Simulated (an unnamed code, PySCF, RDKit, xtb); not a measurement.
**Which structure has the formula CH5AlSb?**

Task: start from the formula CH5AlSb (odd number of electrons), draw up candidate structures, narrow them down in stages, and characterise the one that lies lowest at 298.15 K.

The funnel: GFN2-xTB relaxations, single points with a density functional, relaxations at PBE0-D3(BJ)/def2-SVP, harmonic vibrations, and a last energy at a higher level. All values are calculated.

6 further runs of the same task are left out: 6 set aside as unsound or not needed.

### Step 1. Possible bonding patterns

A program enumerates the bonding patterns with one Lewis structure each (two rings at most, one unusual centre or charged pair), with their diastereomers. O–O, O–halogen and N–halogen bonds and N–N–N chains are not drawn. That gives 17 candidates.

c077 [CH2]1[AlH][SbH2]1; c163 [CH2-][Al+][SbH3]; c172 [CH3][Al][SbH2]; c237 [AlH][CH2][SbH2]; c313 [Al][CH2][SbH3]; c346 [CH]=[SbH+][AlH3-]; c536 [AlH][CH-][SbH3+]; c588 [CH2-][SbH2+][AlH]; c609 [CH2][SbH][AlH2]; c752 [CH3][AlH][SbH]; c807 [AlH2][CH2][SbH]; c821 [CH2][AlH][SbH2]; c893 [AlH2][CH][SbH2]; c935 [CH3][SbH][AlH]; c951 [CH]1[AlH2-][SbH2+]1; c976 [CH3][Sb][AlH2]; c978 [CH3][SbH2][Al].

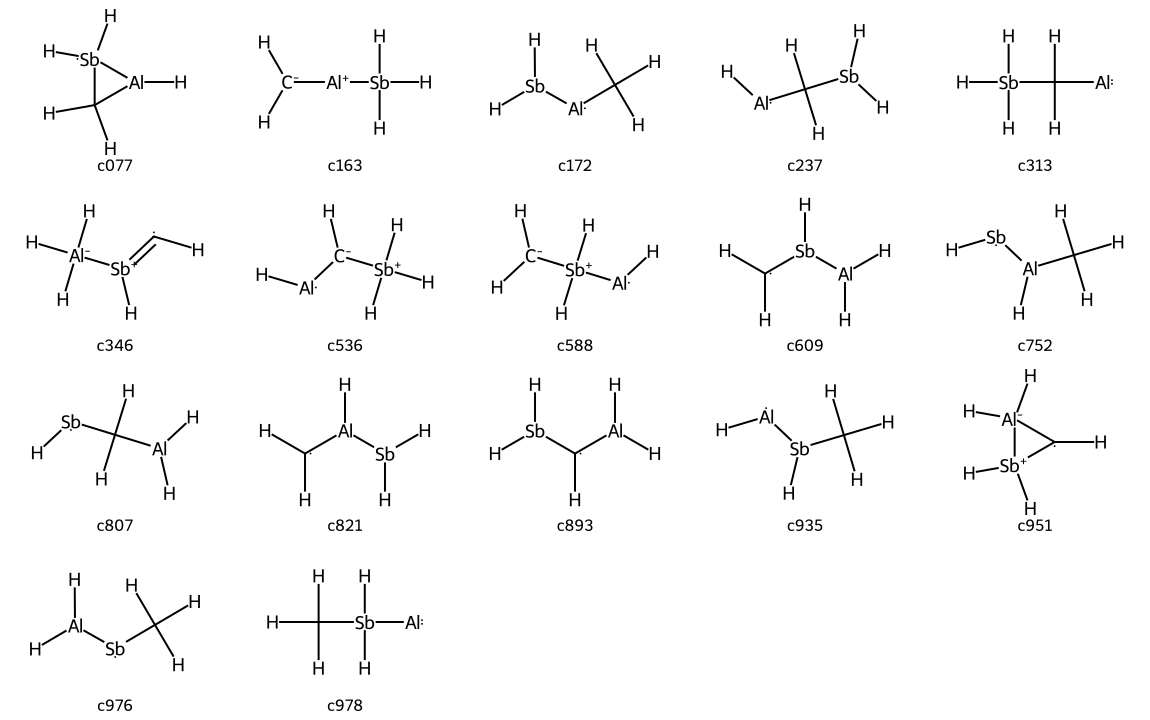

Structural formulas of the candidates.

Candidates are built by distance geometry, with a force field where one applies, in up to four conformers (letters a to d). 6 starts with atoms placed at random are added, to find patterns that the rules miss.

### Step 2. Search with GFN2-xTB

All 40 starts are relaxed the same way. One of them, c594 (atoms placed at random), in full:

start.xyz

```xyz
8
c594
C      0.586590    -0.316030     2.039630
Al    -0.641190     0.786830     0.721310
Sb     1.343200     0.276170    -0.414870
H      0.223230     1.221290    -1.978760
H     -0.368200    -1.029170     1.676310
H     -0.213320    -1.156560    -1.144850
H      0.284380    -1.002670    -2.115920
H      0.649020     0.900640     2.052570
```

Launch:

```console
$ xtb start.xyz --gfn 2 --opt --uhf 1
```

The program printed (excerpt; [...] marks lines left out):

```text
* xtb version 6.7.1
[...]
          :  # basis functions                  29          :
[...]
          :  # electrons                        17          :
[...]
          :  Hamiltonian                  GFN2-xTB          :
[...]
          :  net charge                          0          :
          :  unpaired electrons                  1          :
[...]
   *** convergence criteria satisfied after 22 iterations ***
[...]
   *** GEOMETRY OPTIMIZATION CONVERGED AFTER 56 ITERATIONS ***
[...]
   *** convergence criteria satisfied after 3 iterations ***
[...]
         ::                     SUMMARY                     ::
         :::::::::::::::::::::::::::::::::::::::::::::::::::::
         :: total energy              -7.923365437503 Eh    ::
         :: gradient norm              0.000660102328 Eh/a0 ::
         :: HOMO-LUMO gap              0.724467665234 eV    ::
         ::.................................................::
         :: SCC energy                -7.985766878860 Eh    ::
         :: -> isotropic ES            0.050607867897 Eh    ::
         :: -> anisotropic ES          0.005113337960 Eh    ::
         :: -> anisotropic XC         -0.004517979639 Eh    ::
         :: -> dispersion             -0.006139203346 Eh    ::
         :: repulsion energy           0.062401441357 Eh    ::
         :: add. restraining           0.000000000000 Eh    ::
         :: total charge               0.000000000256 e     ::
         :::::::::::::::::::::::::::::::::::::::::::::::::::::
[...]
         9        1.0000           -0.3496656              -9.5149 (HOMO)
        10        0.0000           -0.3230419              -8.7904 (LUMO)
[...]
          | TOTAL ENERGY               -7.923365437503 Eh   |
          | GRADIENT NORM               0.000660102328 Eh/α |
          | HOMO-LUMO GAP               0.724467665234 eV   |
           -------------------------------------------------
[...]
```

### Step 3. What the search left

40 of the 40 relaxations converged; 26 ended on a minimum already found. 14 distinct structures remain:

```tsv
label	start	SMILES after	spin	energy (kcal/mol)	note
c752b	drawn	[CH3][AlH2][Sb] ‡	doublet	0.0	bonds changed
c976b	drawn and random	[CH3][Sb][AlH2]	doublet	0.1	
c313b	drawn and random	[CH2]1[AlH3][Sb]1 ‡	doublet	6.0	bonds changed
c313a	drawn	[AlH2][CH2][SbH]	doublet	11.8	bonds changed
c935b	drawn	[CH3][SbH][AlH]	doublet	35.3	
c145	random	[CH3][Al][SbH2]	doublet	38.7	
c172a	drawn	[CH3][Al][SbH2]	doublet	39.1	
c893b	drawn	[CH]1[AlH2][SbH2]1 ‡	doublet	50.3	bonds changed
c821a	drawn	[CH2][AlH][SbH2]	doublet	50.4	
c183	random	[CH3][Al].[SbH2] ‡	doublet	62.0	fell apart
c346b	drawn	[CH][SbH][AlH3] ‡	doublet	69.1	
c978b	drawn	[CH3][SbH2][Al]	doublet	79.1	
c163b	drawn	[CH2-][Al+][SbH3]	doublet	82.1	
c536a	drawn	[CH]1[AlH][SbH3]1	doublet	103.5	bonds changed
```

‡ marks the bonded skeleton alone, with all bonds drawn single: no Lewis structure was assigned that passes a check against the bond lengths.

GFN2-xTB has no spin polarisation, so it can't rank spin states and is rough for open shells.

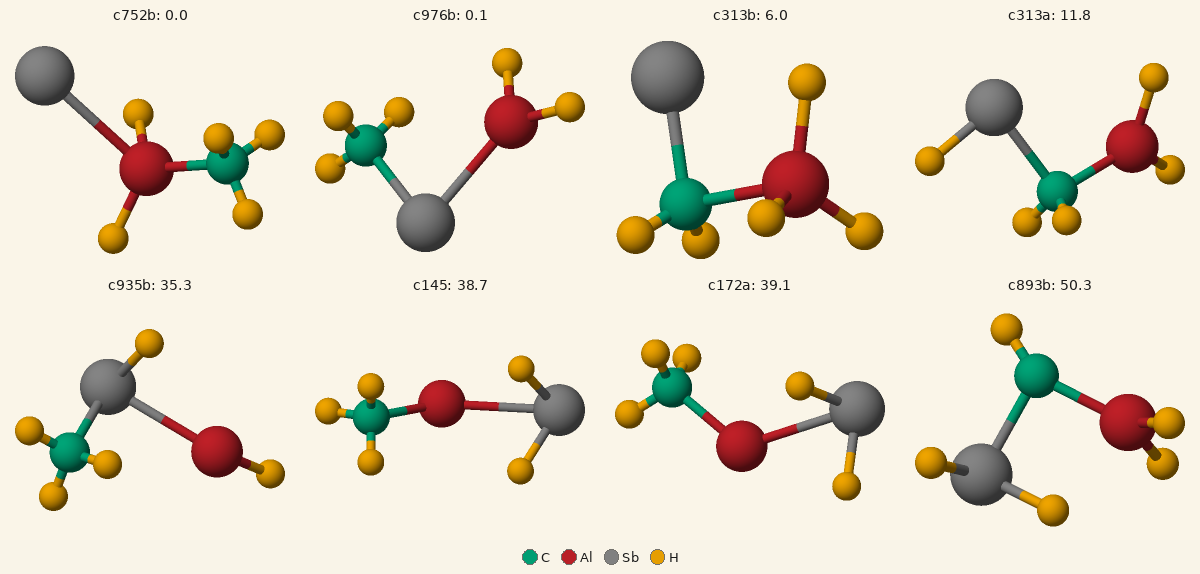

The 8 lowest minima that did not fall apart, with their GFN2-xTB energies in kcal/mol.

### Step 4. Second filter: single points

A choice of the minima (the low ones first, few conformers of a pattern, up to a cap) and the lowest that fell apart get a single point at r2SCAN-D4/def2-SVP on the tight-binding geometry, and one at HF/STO-3G for comparison. The first, c752b:

input.yaml

```yaml
crystal:
  periodic: [false, false, false]
  atoms:
    - {symbol: C, position_ang: [-0.288863, 0.105707, 0.562819]}
    - {symbol: Al, position_ang: [1.625022, 0.643266, 0.494393]}
    - {symbol: Sb, position_ang: [3.350672, -0.804411, 2.043962]}
    - {symbol: H, position_ang: [-0.555396, -0.535812, -0.288449]}
    - {symbol: H, position_ang: [-0.594811, -0.446352, 1.461311]}
    - {symbol: H, position_ang: [-0.948063, 0.981166, 0.501463]}
    - {symbol: H, position_ang: [2.054484, 2.139694, 0.549278]}
    - {symbol: H, position_ang: [2.671839, -0.231899, -0.374286]}
basis:
  gaussian: {orbitals: def2-SVP}
hamiltonian: {xc: r2scan, dispersion: d4}
magnetization: {spin_polarized: true, initial_magnetization: 1}
scf: {lower_state_search: "off"}
```

Launch:

```console
$ dft run input.yaml --threads 2 --pin off --max-ram 4350MiB --events-out events.jsonl --progress --plain --runs-dir runs
```

The program printed (excerpt; [...] marks lines left out):

```text
Warning: RAYON_NUM_THREADS=2 ignored (pool sized by the plan → 2); use --threads N
Functional definition: r2SCAN
  name "r2SCAN"
[...]
957 factors; their error is unknown
[...]
mean field -14249.59310207 eV, -523.6628877799 hartree, gradient 1.6e-6 eV, S^2 1.244955; 0 other end points of the search recorded, 0 dependent functions left out
reference -14249.59311535 eV, -523.6628882680 hartree; 24, 23 occupied and 59, 60 virtual orbitals, 957 factors
Total energy: -14249.63050865 eV, -523.6642624465 hartree
Checks for a lower state left out: stability, starts, cluster_reference, orbital_swaps, neighbouring_geometries, increment
```

Wall time 2.7 s (2 threads of Arm Neoverse V2, shared host).

Relative energies in kcal/mol, each column from its lowest structure that stays in one piece:

```tsv
label	SMILES	spin	GFN2-xTB	HF/STO-3G	r2SCAN-D4/def2-SVP
c976b	[CH3][Sb][AlH2]	doublet	0.1	0.0	0.0
c313a	[AlH2][CH2][SbH]	doublet	11.8	15.7	12.8
c752b	[CH3][AlH2][Sb] ‡	doublet	0.0	31.2	15.6
c313b	[CH2]1[AlH3][Sb]1 ‡	doublet	6.0	59.6	28.3
c183	[CH3][Al].[SbH2] ‡	doublet	62.0	56.9	31.4
```

‡ marks the bonded skeleton alone, with all bonds drawn single: no Lewis structure was assigned that passes a check against the bond lengths.

### Step 5. A second chance for lost patterns

Some ordinary bonding patterns rearranged or fell apart under GFN2-xTB. Their starts are relaxed at r2SCAN-D4/def2-SVP instead (label ending in r). The first, c237ar:

input.yaml

```yaml
crystal:
  periodic: [false, false, false]
  atoms:
    - {symbol: C, position_ang: [0.353392, 1.003111, 0.921101]}
    - {symbol: Al, position_ang: [-0.396611, -0.275269, -0.467245]}
    - {symbol: Sb, position_ang: [2.440580, 0.647185, 1.280525]}
    - {symbol: H, position_ang: [-0.345624, -1.892177, -0.222028]}
    - {symbol: H, position_ang: [0.163985, 2.002523, 0.600840]}
    - {symbol: H, position_ang: [-0.213787, 0.781591, 1.874751]}
    - {symbol: H, position_ang: [2.772659, 0.562489, -0.473477]}
    - {symbol: H, position_ang: [2.241202, -1.115782, 1.314579]}
basis:
  gaussian:
    orbitals: def2-SVP
relax:
  f_tol: 0.01
hamiltonian:
  xc: {name: r2SCAN}
  dispersion: d4
magnetization:
  spin_polarized: true
  initial_magnetization: 1
```

Launch:

```console
$ dft run input.yaml --threads 2 --pin off --max-ram 4350MiB --events-out events.jsonl --progress --plain --runs-dir runs
```

The program printed (excerpt; [...] marks lines left out):

```text
Warning: RAYON_NUM_THREADS=2 ignored (pool sized by the plan → 2); use --threads N
[...]
[... 2 set-up lines as earlier in the session ...]
[...]
957 factors; their error is unknown
[...]
mean field -14249.10683366 eV, -523.6450177455 hartree, gradient 2.1e-5 eV, S^2 0.752614; 0 other end points of the search recorded, 0 dependent functions left out
[...]
reference -14249.10684825 eV, -523.6450182818 hartree; 24, 23 occupied and 59, 60 virtual orbitals, 957 factors
[...]
Atom 3 at    -0.121750    -1.707484    -0.399766 Å, force    -0.001391     0.000371     0.000791 eV/Å
Atom 4 at     0.113081     2.110925     0.878119 Å, force     0.000265    -0.000663     0.004498 eV/Å
Atom 5 at    -0.223476     0.669152     1.903811 Å, force    -0.002246     0.000404     0.003123 eV/Å
Atom 6 at     2.104056     0.006858    -0.666116 Å, force     0.002119    -0.002099    -0.002593 eV/Å
Atom 7 at     2.255389    -0.917166     1.682466 Å, force    -0.000077     0.004678    -0.001853 eV/Å
Dipole moment:     0.146277     0.246126     0.191895 e Å
```

Run time: 64 s. Hardware: 2 threads of Arm Neoverse V2, shared host.

Energies at r2SCAN-D4/def2-SVP after that relaxation, from the lowest structure of the screen (which was not relaxed at this level):

```tsv
label	SMILES	spin	energy (kcal/mol)
c237ar	[H]1[AlH][CH2][SbH]1 ‡	doublet	18.9
c752ar	[CH3][AlH][SbH]	doublet	-13.8
c893ar	[AlH2][CH][SbH2]	doublet	38.3
```

‡ marks the bonded skeleton alone, with all bonds drawn single: no Lewis structure was assigned that passes a check against the bond lengths.

### Step 6. Refinement at PBE0-D3(BJ)/def2-SVP

3 candidates are relaxed at PBE0-D3(BJ)/def2-SVP (chosen among the lowest in one piece). The first, c752ar:

input.yaml

```yaml
basis:
  gaussian:
    orbitals: def2-SVP
crystal:
  periodic: [false, false, false]
  atoms:
    - symbol: C
      position_ang: [-0.336524, 0.180899, 0.458679]
    - symbol: Al
      position_ang: [1.385953, 1.022021, 0.855027]
    - symbol: Sb
      position_ang: [3.708002, -0.259939, 0.699266]
    - symbol: H
      position_ang: [-0.253512, -0.754389, -0.117088]
    - symbol: H
      position_ang: [-0.851481, -0.066837, 1.405825]
    - symbol: H
      position_ang: [-1.008941, 0.866385, -0.085649]
    - symbol: H
      position_ang: [1.429277, 2.546544, 1.327423]
    - symbol: H
      position_ang: [2.864453, -1.695287, 0.249901]
magnetization:
  spin_polarized: true
  initial_magnetization: 1
hamiltonian:
  xc: {name: PBE0}
  dispersion: d3bj
relax:
  f_tol: 0.003
```

Launch:

```console
$ dft run input.yaml --threads 2 --pin off --max-ram 4350MiB --events-out events.jsonl --progress --plain --runs-dir runs
```

The program printed (excerpt; [...] marks lines left out):

```text
Warning: RAYON_NUM_THREADS=2 ignored (pool sized by the plan → 2); use --threads N
[...]
Functional definition: PBE0
  name "PBE0"
[...]
977 factors; integrals over basis functions are off by at most 2.7e-4 eV
[...]
mean field -14245.45875750 eV, -523.5109534194 hartree, gradient 4.3e-5 eV, S^2 0.753251; 2 other end points of the search recorded, 0 dependent functions left out
[...]
Atom 3 at    -0.250999    -0.866403     0.124795 Å, force    -0.000255    -0.000400     0.000049 eV/Å
Atom 4 at    -0.995220     0.166523     1.375274 Å, force    -0.000426    -0.000256     0.000001 eV/Å
Atom 5 at    -0.870343     0.756285    -0.285294 Å, force     0.000122    -0.000146     0.000241 eV/Å
Atom 6 at     1.418170     2.505381     1.443612 Å, force    -0.000207     0.000028     0.000502 eV/Å
Atom 7 at     2.890670    -1.649396     0.085214 Å, force     0.000563    -0.000076     0.000264 eV/Å
Dipole moment:    -0.181534    -0.031989    -0.025065 e Å
```

Run time: 53 s. Hardware: 2 threads of Arm Neoverse V2, shared host.

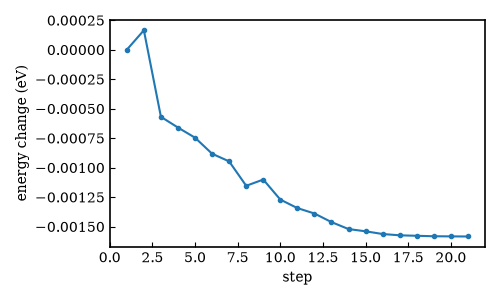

Energy along the run, all evaluated steps.

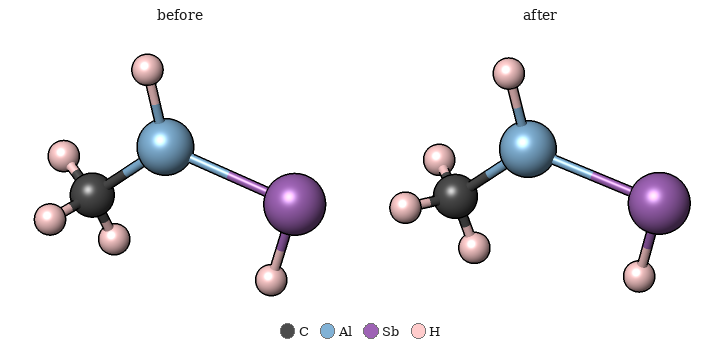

Before and after, at one scale.

After the run. Bond lengths: C1–Al2 1.958 Å, Al2–Sb3 2.652 Å, C1–H4 1.100 Å, C1–H5 1.104 Å, C1–H6 1.104 Å, Al2–H7 1.597 Å, Sb3–H8 1.723 Å. Angles: C1–Al2–Sb3 123.5°, C1–Al2–H7 119.6°, Sb3–Al2–H7 116.9°, Al2–C1–H4 113.5°, Al2–C1–H5 110.3°, Al2–C1–H6 110.3°, Al2–Sb3–H8 89.9°, H4–C1–H5 108.1°, H4–C1–H6 108.1°, H5–C1–H6 106.3°.

### Step 7. The relaxed candidates

```tsv
label	spin	r2SCAN-D4/def2-SVP (kcal/mol)	PBE0-D3(BJ)/def2-SVP, relaxed (kcal/mol)	time
c752ar	doublet	-13.8	0.0	53 s
c976b	doublet	0.0	9.2	98 s
c313a	doublet	12.8	20.5	55 s
```

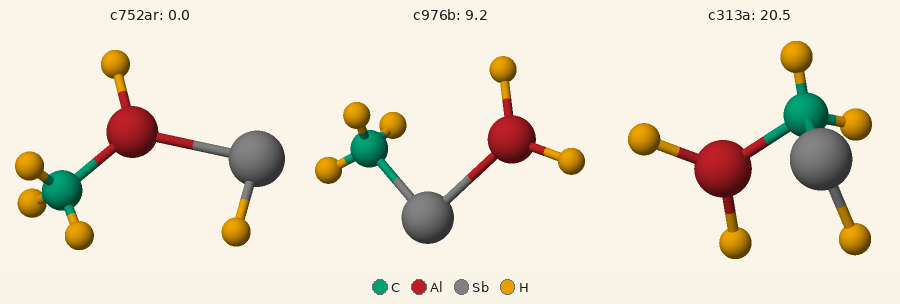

The relaxed structures, with energies at PBE0-D3(BJ)/def2-SVP in kcal/mol.

### Step 8. Harmonic analysis of the finalists

The lowest few in one piece go on as finalists. Harmonic vibrations at PBE0-D3(BJ)/def2-SVP test each finalist and give the zero-point energy and the thermal terms. The first, c752ar:

input.yaml

```yaml
crystal:
  periodic: [false, false, false]
  atoms:
    - {symbol: C, position_ang: [-0.341319, 0.169096, 0.485647]}
    - {symbol: Al, position_ang: [1.379143, 1.000574, 0.910921]}
    - {symbol: Sb, position_ang: [3.707125, -0.242662, 0.653216]}
    - {symbol: H, position_ang: [-0.250999, -0.866403, 0.124795]}
    - {symbol: H, position_ang: [-0.995220, 0.166523, 1.375274]}
    - {symbol: H, position_ang: [-0.870343, 0.756285, -0.285294]}
    - {symbol: H, position_ang: [1.418170, 2.505381, 1.443612]}
    - {symbol: H, position_ang: [2.890670, -1.649396, 0.085214]}
basis:
  gaussian: {orbitals: def2-SVP}
magnetization: {spin_polarized: true, initial_magnetization: 1}
hamiltonian: {xc: {name: PBE0}, dispersion: d3bj}
scf: {lower_state_search: "off"}
phonons: {}
```

Launch:

```console
$ dft run input.yaml --threads 2 --pin off --max-ram 4350MiB --events-out events.jsonl --progress --plain --runs-dir runs
```

The program printed (excerpt; [...] marks lines left out):

```text
Warning: RAYON_NUM_THREADS=2 ignored (pool sized by the plan → 2); use --threads N
[... 2 set-up lines as earlier in the session ...]
[...]
977 factors; integrals over basis functions are off by at most 3.5e-4 eV
[...]
mean field -14245.46026968 eV, -523.5110089909 hartree, gradient 2.5e-6 eV, S^2 0.753230; 0 other end points of the search recorded, 0 dependent functions left out
[...]
Atom 6 at     1.418170     2.505381     1.443612 Å, force    -0.000206     0.000027     0.000490 eV/Å
Atom 7 at     2.890670    -1.649396     0.085214 Å, force     0.000562    -0.000046     0.000264 eV/Å
Dipole moment:    -0.181532    -0.031990    -0.025065 e Å
Vibrations: 41.40 80.14 124.35 276.24 372.76 455.66 575.49 610.32 659.63 760.13 1201.96 1413.34 1420.48 1902.65 1932.61 3040.12 3130.78 3165.02 cm⁻¹, zero-point energy 1.311944 eV
Checks for a lower state left out: stability, starts, cluster_reference, orbital_swaps, neighbouring_geometries, increment
```

Run time: 71 s. Hardware: 2 threads of Arm Neoverse V2, shared host.

### Step 9. Zero-point energy and free-energy terms

At 298.15 K and 1 atm, ideal gas, rigid rotor and harmonic oscillator:

```tsv
label	SMILES	spin	point group	lowest mode (cm⁻¹)	zero-point (kcal/mol)	G − E (kcal/mol)
c752ar	[CH3][AlH][SbH]	doublet	Cs	41	30.3	9.4
c976b	[CH3][Sb][AlH2]	doublet	Cs	28	30.8	10.0
c313a	[AlH2][CH2][SbH]	doublet	C1	90	28.3	8.0
```

Chiral structures get −RT ln 2 for their mirror image.

### Step 10. Energies at the top level

Single points at CCSD(T)/def2-SVP + MP2/def2-TZVPP - MP2/def2-SVP on the refined geometries decide the order.

c752ar, CCSD(T)/def2-SVP:

input.yaml, as its differences from that of step 8:

```diff
@@ -12,6 +12,11 @@
 basis:
-  gaussian: {orbitals: def2-SVP}
-magnetization: {spin_polarized: true, initial_magnetization: 1}
-hamiltonian: {xc: {name: PBE0}, dispersion: d3bj}
-scf: {lower_state_search: "off"}
-phonons: {}
+  gaussian:
+    orbitals: def2-SVP
+magnetization:
+  spin_polarized: true
+  initial_magnetization: 1
+correlation:
+  method: ccsd_t
+  frozen_orbitals: {C: 1, H: 0, Al: 5, Sb: 4}
+scf:
+  omitted_lower_state_checks: [cluster_reference]
```

Launch:

```console
$ dft run input.yaml --threads 2 --pin off --max-ram 4350MiB --events-out events.jsonl --progress --plain --runs-dir runs
```

The program printed (excerpt; [...] marks lines left out):

```text
Warning: RAYON_NUM_THREADS=2 ignored (pool sized by the plan → 2); use --threads N
Functional definition: HF
  name "HF"
[...]
901 factors; integrals over basis functions are off by at most 1.1e-3 eV
[...]
mean field -14200.24650193 eV, -521.8494336731 hartree, gradient 1.6e-6 eV, S^2 0.761003; 2 other end points of the search recorded, 0 dependent functions left out
10 core orbitals not correlated: weight in the atoms' cores, before any rotation towards them, 1.000 or more for the frozen orbitals, at most 0.000 for the correlated occupied ones
reference -14200.24650193 eV, -521.8494336731 hartree; 14, 13 occupied and 59, 60 virtual orbitals, 901 factors
second order -8.41701475 eV of doubles, -0.00000000 eV of singles
cycle   1  -9.29449642 eV  change   -8.8e-1 eV  update   7.8e-2
[...]
cycle   9  -9.67117657 eV  change    2.0e-6 eV  update   2.2e-5
perturbative correction -0.27092505 eV, -0.0099563120 hartree
Total energy: -14210.18860355 eV, -522.2147991686 hartree
Checks for a lower state left out: cluster_reference
```

Wall time 8.4 s (2 threads of Arm Neoverse V2, shared host); peak memory 0.53 GiB.

### Step 11. c752ar at MP2/def2-TZVPP

input.yaml, as its differences from that of step 10:

```diff
@@ -13,3 +13,4 @@
   gaussian:
-    orbitals: def2-SVP
+    orbitals: def2-TZVPP
+total_charge: 0
 magnetization:
@@ -18,5 +19,3 @@
 correlation:
-  method: ccsd_t
+  method: mp2
   frozen_orbitals: {C: 1, H: 0, Al: 5, Sb: 4}
-scf:
-  omitted_lower_state_checks: [cluster_reference]
```

Launch:

```console
$ dft run input.yaml --threads 2 --pin off --max-ram 4350MiB --events-out events.jsonl --progress --plain --runs-dir runs
```

The program printed (excerpt; [...] marks lines left out):

```text
Warning: RAYON_NUM_THREADS=2 ignored (pool sized by the plan → 2); use --threads N
[... 2 set-up lines as earlier in the session ...]
[...]
1276 factors; integrals over basis functions are off by at most 1.3e-3 eV
[...]
mean field -14203.96317021 eV, -521.9860187131 hartree, gradient 9.0e-6 eV, S^2 0.763817; 2 other end points of the search recorded, 0 dependent functions left out
10 core orbitals not correlated: weight in the atoms' cores, before any rotation towards them, 1.000 or more for the frozen orbitals, at most 0.000 for the correlated occupied ones
reference -14203.96317021 eV, -521.9860187131 hartree; 14, 13 occupied and 169, 170 virtual orbitals, 1276 factors
second order -15.99902104 eV of doubles, -0.00000000 eV of singles
Total energy: -14219.96219125 eV, -522.5739718917 hartree
```

Run time: 4.5 s. Hardware: 2 threads of Arm Neoverse V2, shared host.

[end of part 1 of 2]
